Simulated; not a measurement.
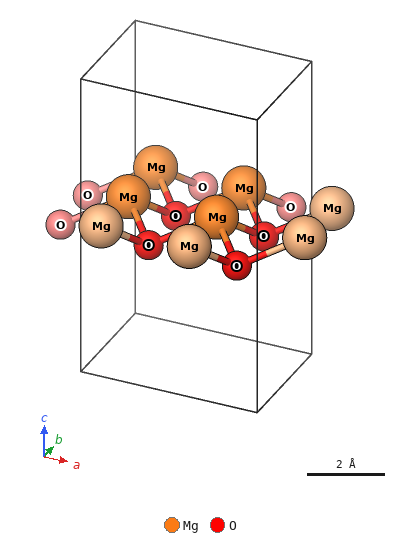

The input geometry (ball-and-stick view of the 2 × 2 repeat of the cell, with the vacuum cut short, seen slightly off an axis; neighbours outside the cell are drawn fainter). An atom can appear more than once, as a periodic image.

# Single-point calculation of MgO

The run: single-point calculation of MgO (slab, 2 atoms in the cell). Method and program: DFT PBE, scalar-relativistic, plane waves, PAW, no spin polarisation.

Figures and captions count atoms from 1; the log counts them from 0 in places.

## Log
```
Engine: dft, aarch64-unknown-linux-gnu
Pseudopotentials: kind: paw
Pseudopotential: Mg, paw, valence charge 10, recommended cutoff 420 eV (normal), Mg.paw
Pseudopotential: O, paw, valence charge 6, recommended cutoff 420 eV (normal), O.paw
Functional definition: PBE
  parameter kappa = 0.804
  parameter beta = 0.06672455060314922
  exchange = pbe_x(kappa = kappa, mu = beta*pi^2/3)
  correlation = pbe_c(beta = beta)
Crystal: 2 atoms, lattice volume = 238.626 Å³
Basis set: ecut = 420 eV, 4665 PW (Γ), exchange–correlation on 48×48×384 points (8 copies of the dense FFT grid, shifted against one another)
Bands: 12, of which v1, the nominal top of the filled ones, is band 8 counted from 1 (7 counted from 0)
Symmetry: 6 space group operations
Space group: P3m1 (ITA 156), of the structure as read, at distance tolerance 6.2e-5 Å
k-points: 12 of 81 (time reversal used)
Non-local potential: Mg, projectors of the file, l = 0: 3, l = 1: 2, l = 2: 1
Non-local potential: O, projectors of the file, l = 0: 2, l = 1: 2, l = 2: 1
PAW form: soft (Blöchl's): semilocal exchange-correlation on the pseudo side does not see the compensation charge
PAW one-centre angular grid: Mg, 110 points (default); XC on 64 Gauss nodes
PAW one-centre angular grid: O, 110 points (default); XC on 64 Gauss nodes
Initial density: superposition of atomic densities (neutral atoms: chi_scale 0, normalization atom), corrected by the library's trained network
Initial wavefunctions: pseudopotential atomic-orbital guess
Functional: x = pbe(κ = 0.804, μ = 0.2195149727645171), c = pbe(β = 0.06672455060314922)
SCF iter   1: F=—  HF=-2491.526461 eV  |F-HF|=—  |Δ(HF+E_count)|=         —  Δρ=2.15e-3  dr2=4.76e-2  ethr=1.77e-3  ⟨swp⟩=9.7  Hψ=1240  notcnv=0
preconditioner: auto → none  [insulator: Δε(μ)=0.548 eV  Ē_g=9.955 eV  σ=0.020 eV  W_gap=1.00  n_scr=14 (ndim 8)  ℏωp=6.8 eV  f_vac=0.817  D(μ)=0.00/eV (n_scr^D=0)  ε∞_Penn≈1.5]
SCF iter   2: F=—  HF=-2491.561225 eV  |F-HF|=—  |Δ(HF+E_count)|=   3.48e-2  Δρ=8.02e-3  dr2=3.91e-1  ethr=2.98e-4  ⟨swp⟩=4.2  Hψ=442  notcnv=0  recentre
preconditioner: auto → LDOS  [insulator: Δε(μ)=0.073 eV  Ē_g=9.144 eV  σ=0.020 eV  W_gap=0.99  n_scr=14 (ndim 8)  ℏωp=6.8 eV  f_vac=0.821  D(μ)=0.07/eV (n_scr^D=2)  ε∞_Penn≈1.6  β→1.0]
SCF iter   3: F=—  HF=-2491.521259 eV  |F-HF|=—  |Δ(HF+E_count)|=   4.00e-2  Δρ=1.11e-3  dr2=1.36e-2  ethr=2.98e-4  ⟨swp⟩=3.1  Hψ=252  notcnv=0
SCF iter   4: F=—  HF=-2491.520246 eV  |F-HF|=—  |Δ(HF+E_count)|=   1.01e-3  Δρ=2.46e-4  dr2=5.21e-4  ethr=8.47e-5  ⟨swp⟩=3.4  Hψ=274  notcnv=0
SCF iter   5: F=—  HF=-2491.520201 eV  |F-HF|=—  |Δ(HF+E_count)|=   4.50e-5  Δρ=1.13e-4  dr2=1.55e-5  ethr=3.26e-6  ⟨swp⟩=3.2  Hψ=289  notcnv=0
SCF iter   6: F=—  HF=-2491.520228 eV  |F-HF|=—  |Δ(HF+E_count)|=   2.67e-5  Δρ=2.12e-5  dr2=1.35e-6  ethr=9.70e-8  ⟨swp⟩=2.9  Hψ=313  notcnv=0
SCF iter   7: F=—  HF=-2491.520229 eV  |F-HF|=—  |Δ(HF+E_count)|=   1.48e-6  Δρ=1.16e-5  dr2=5.55e-7  ethr=8.45e-9  ⟨swp⟩=2.7  Hψ=250  notcnv=0
SCF iter   8: F=-2491.520229 eV  HF=-2491.520229 eV  |F-HF|=3.06e-8  |Δ(HF+E_count)|=   5.97e-9  Δρ=3.18e-6  dr2=2.39e-8  ethr=6.25e-10  ⟨swp⟩=12.3  Hψ=1235  notcnv=0
SCF 1 converged in 8 iterations: F = -2491.520229 eV  dr2 = 2.39e-8
  greatest PAW one-centre occupation: 1.000 electrons in one spin orbital (limit 2), on the Mg atom at site 0 (counted from 0), in its partial waves of l = 0
```

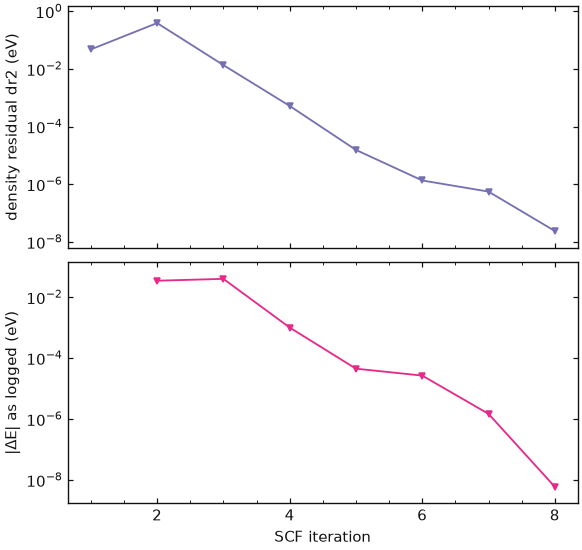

Convergence of the self-consistent field: density residual dr2 and size of the energy change against the SCF iteration. The residual comes down, with one marked jump up, by a factor of about 8, at step 2.

```
WARN: The input density's exchange-correlation potential varies sharply where the density is thin. Do not read a vacuum level from v_tot or v_xc, or from such a field of the output density. On a cell that repeats whose density bears no net charge and no dipole along the vacuum's axis use v_es (v_loc + v_h of the components); under efield.dipole_correction with no amplitude use v_es + v_field, which holds any external_charges[].barrier, or the levels of the report's work_function block, which leave it out; under a non-zero efield.amplitude the vacuum is tilted and has no level; on a cell that repeats and bears such a dipole with no correction it is tilted too, and efield.dipole_correction with no amplitude gives each side of its ramp a level where efield: is served; in a cell that repeats whose density bears a net charge (total_charge, or a fill off its count) it is curved and has none; of a slab under crystal.periodic whose density bears no net charge use v_es, which has a level on each side, short of where the two are joined; of another it falls or rises all the way out and has none; of a slab beside external_charges read slab_vacuum_level instead, which it has where they leave it neutral. The grid or the basis barely resolves most such structure, and the values can differ between equally converged runs; as a rule a tighter scf.convergence.dr2_threshold does not remove it. Where the density itself ripples (under the LDA too) a higher basis.ecutwfc lessens it. The files hold the spikes' plane waves up to the density's cutoff. Files: v_tot and the like, and their columns of v_z.tsv (output.write_potential); v_xc and the like, and their columns of v_comp_z.tsv (output.write_potential_components); where files of the output density stand in their place, no point of their own thin density is over the threshold below, and this is of outcome.potential() and, of a run that writes arrays (npy), the arrays of these names. Measured: with its Gaussian average of σ = 0.25 Å subtracted twice, the exchange-correlation potential is over 0.1 eV at 19 of the grid points where the equally averaged density (valence and model cores) is under 1e-3 e/Å³, and 0.166 eV at the most among them, at an averaged density of 8.6e-7 e/Å³. See output.write_potential in the manual, Limitations
SCF converged after 8 iterations
Free energy (F): -2491.520229 eV
Harris-Foulkes:  -2491.520229 eV  (|F-HF|=3.06e-8)
Internal energy: -2491.520229 eV  (E = F + TS)
E sigma→0 (E₀):  -2491.520229 eV
Fermi energy:    -5.436017 eV
--- Per-component energies (eV) ---
  E_band       = -515.141855
  E_kinetic    = 248.936768
  E_local      = -19066.543977  (includes V_loc(G=0)·N_el)
  E_nonlocal   = 143.343020
  E_hartree    = 9176.024102
  E_xc         = -102.338719
  E_vxc        = -130.875922  (∫ρ·V_xc dr)
  E_paw        = -449.395294  (= ΣΔE_a)
  E_vpaw       = -62.054192  (= ΣTr[D̂ρ^β])
  E_aug_tail   = 0.002352  (compensation charges beyond the density's cutoff)
  E_ewald      = 7558.451519
  E_smearing   = -0.000000  (= −TS)
  E_closure    = -0.000000  (closes the sum)
  Σ components = -2491.520229   (vs F -2491.520229, Δ=0.00e0)
--- Forces (eV/Å), atoms counted from 1 ---
  atom   1  Mg     0.00000000    -0.00000000    -3.74905372
  atom   2  O      0.00000000     0.00000000     3.74894479
  max |Σ_I F_I| component: 1.09e-4 eV/Å
--- 2D stress c σ (N/m, compression-positive) ---
        1.561284       0.000000       0.000000
        0.000000       1.561284       0.000000
        0.000000       0.000000       0.000000
  P = ½ c Tr σ = 1.5613 N/m
--- Band table (eV; the first three rows and the last of 12) ---
  k-point 0: bands = ["-78.9472", "-45.7625", "-45.6468", "-45.6468", "-21.3732", "-8.3628", "-5.6059", "-5.6059", "-5.2669", "-3.0064 (-3.0397°)", "-2.2437", "-1.0237"]
  k-point 1: bands = ["-78.9469", "-45.7619", "-45.6514", "-45.6479", "-21.3176", "-8.2123", "-5.9850", "-5.6557", "-5.0586", "-2.7533 (-2.7870°)", "-1.9885", "-0.7607"]
  k-point 2: bands = ["-78.9460", "-45.7602", "-45.6627", "-45.6505", "-21.1735", "-7.8423", "-6.6517", "-5.7784", "-4.5898", "-2.0141 (-2.0443°)", "-1.2429", "-0.0088"]
  k-point 11: bands = ["-78.9440", "-45.7562", "-45.6768", "-45.6700", "-20.8109", "-7.3897", "-7.1966", "-6.3741", "-0.7665", "-0.5313", "0.4489", "3.4387"]
  ° read free of the cell's end (the report's vacuum.weakly_bound_levels)
```

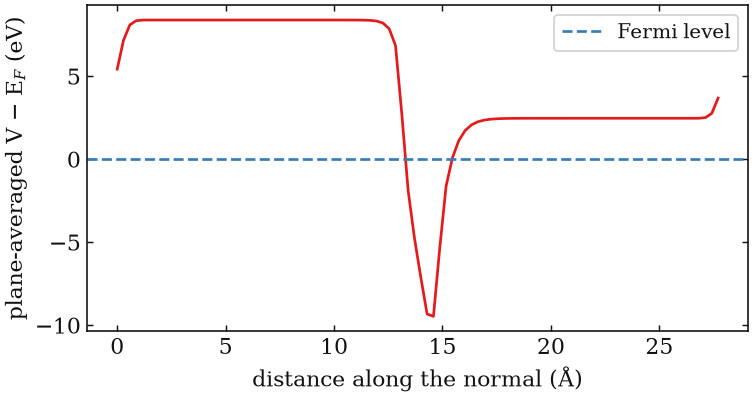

Plane average of the electrostatic potential energy of an electron across the cell, from the Fermi level. The vacuum level lies 2.48 eV above the Fermi level on the upper side and 8.40 eV on the lower.

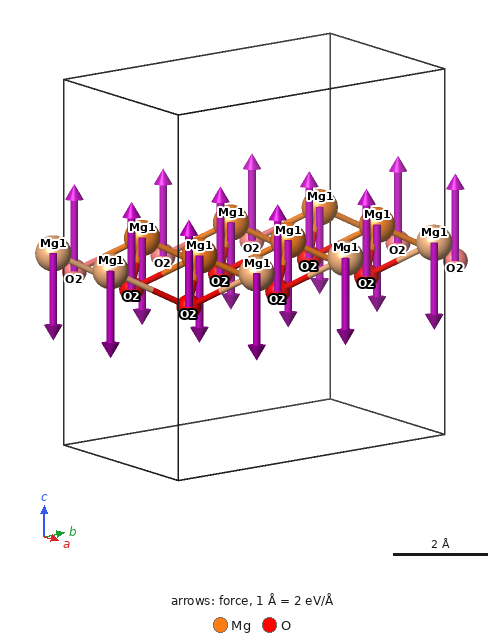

Forces on the atoms as pink arrows (ball-and-stick view of the 2 × 3 repeat of the cell, with the vacuum cut short, seen slightly off an axis; neighbours outside the cell are drawn fainter; atoms are numbered from 1 in the order of the input). The largest act on Mg1 (3.75 eV/Å); O2 (3.75 eV/Å). The geometry is not a stationary point of this energy.

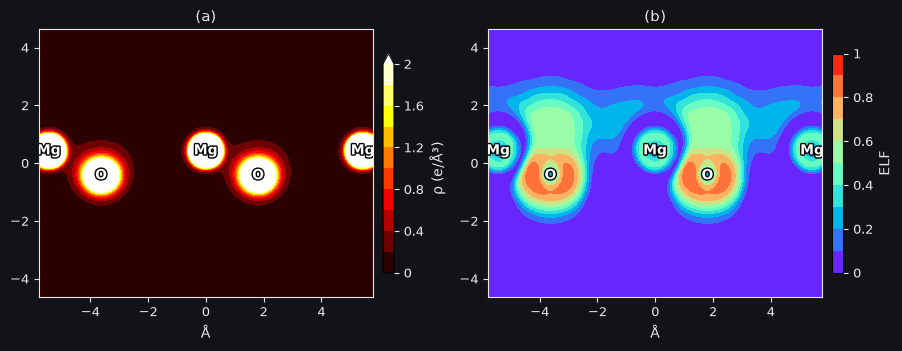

(a) valence pseudo-density; (b) electron localisation function on the (110) plane of the calculation cell, a cut from vacuum to vacuum. Mg–O (2.00 Å): ρ is about 0.43 e/Å³ halfway; the ELF is about 0.35 at the midpoint. The density dies away to nearly zero in the vacuum. In a PAW calculation such maps are meaningful between the atoms, not at the nuclei.

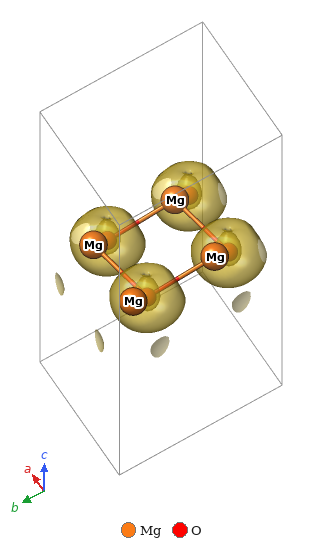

Isosurface of the ELF at 0.7 (yellow), seen at an oblique angle. Only the valence region is drawn (cores and ρ < 0.01 e/Å³ removed). Sticks mark near contacts. Values along the shortest contacts: Mg–O (2.00 Å): the ELF is about 0.35 at the midpoint.

The run was set up as follows.

## Input
```yaml
crystal:
  lattice:
    - [3.137, 0.0, 0.0]
    - [-1.5685, 2.7167216917, 0.0]
    - [0.0, 0.0, 28.0]
  atoms:
    - { symbol: Mg, position: [0.3333333333, 0.6666666667, 0.5153035714] }
    - { symbol: O, position: [0.6666666667, 0.3333333333, 0.4846964286] }
  periodic: [true, true, false]
basis:
  ecutwfc: 420
kpoints:
  mp_grid: { grid: [9, 9, 1] }
hamiltonian:
  xc: pbe
scf:
  occupations: { method: gaussian, width: 0.02 }
output:
  forces: true
  stress: true
  eigenvalues: true
  write_density: true
  write_potential: true
  elf: true
  volumetric_format: npy
```

Launched with:
```bash
dft run input.yaml --threads 4 --pin off --max-ram 12288MiB --backend cpu --events-out ev --progress --plain --runs-dir out
```

## Summary

| quantity | value |
| --- | --- |
| outcome | converged |
| electrons treated | 16 |
| free energy | −2491.5202 eV |
| work function, top face | 2.48 eV |
| work function, bottom face | 8.40 eV |
| Fermi energy | −5.436 eV |
| gap on the k-point mesh | 0.34 eV |
| work function (upper face) | 2.48 eV |
| largest force (length of the vector) | 3.749 eV/Å |
| hardware | 4 threads of Arm Neoverse N1, 98 GiB of memory available, shared host |
| wall time | 3 s (CPU time 9.5 s) |
| peak memory | 0.47 GiB |

## Notes

The program warns: the exchange-correlation potential is rough where the density is thin.
